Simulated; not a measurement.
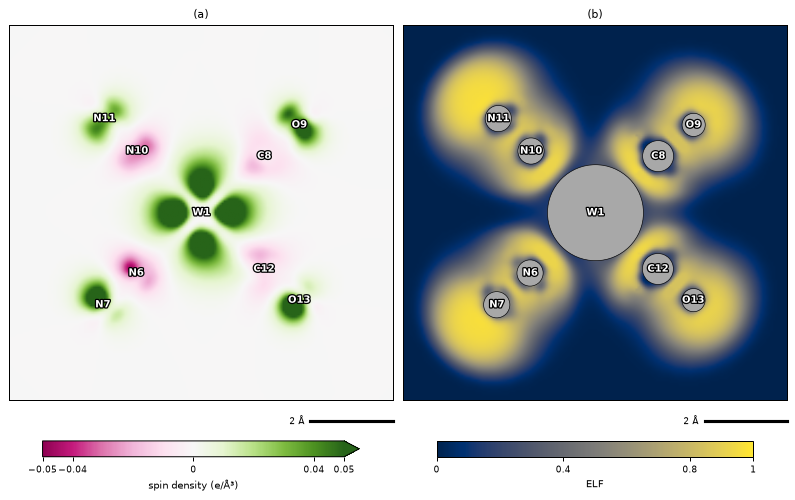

Figure 1: C3N6O3W (fac-W(N2)3(CO)3) (charge +1, doublet). (a) spin density (α minus β); (b) ELF on the plane of atoms C8, W1 and N10. Grey discs cover the atomic cores in the ELF map.

Geometry: PBE-D4/def2-SVP; core potentials replace the inner electrons of W.

These are results of UKS PBE0-D4/def2-TZVP, not measurements.

```
atom    x (Å)    y (Å)    z (Å)
   W  -0.0190  -0.0045  -0.0192
   N  -0.0294   0.0678   2.1448
   N  -0.0283   0.0870   3.2651
   C   0.0808  -0.0961  -2.0669
   O   0.1414  -0.1637  -3.2138
   N   2.1443   0.0857  -0.0093
   N   3.2644   0.1142   0.0022
   C  -2.0667  -0.1138   0.0611
   O  -3.2135  -0.1912   0.1107
   N   0.0259   2.1631   0.0443
   N   0.0275   3.2835   0.0554
   C  -0.1249  -2.0432  -0.1432
   O  -0.2025  -3.1886  -0.2311
```

### What do the fields say about this system?

- The plane passes through W, N, C and O nuclei.
- N–N (1.12 Å): the ELF peaks at about 0.85 between the atoms: a multiple bond.
- C–O (1.15 Å): the ELF peaks at about 0.85 between the atoms: a multiple bond.
- C–W (2.05 Å): the ELF peaks at about 0.90 in the valence shell of C, 0.5 Å from its nucleus, and is about 0.20 at the midpoint.
- W–N (2.17 Å): the ELF peaks at about 0.90 in the valence shell of N, 0.7 Å from its nucleus, and is about 0.15 at the midpoint.
- The ELF also peaks beside N7, O13, O9 and N11, away from the bonds: non-bonding electrons, paired or unpaired.
- The unpaired spin (1 electron) lies mostly on W1 (about 0.6), in electrons by Hirshfeld's partition.

Run time: the PBE0-D4/def2-TZVP single point behind this (13 atoms in its input) took 5.5 s (wall time) on one NVIDIA H100 GPU, with 2 threads of AMD EPYC 7R13. The command was `dft run in.yaml --threads 2 --pin off --events-out ev --progress --plain --max-ram 32768MiB --backend cuda --devices 0, --max-vram 18GiB`. The host and GPU were shared with other jobs. The program was a development build.
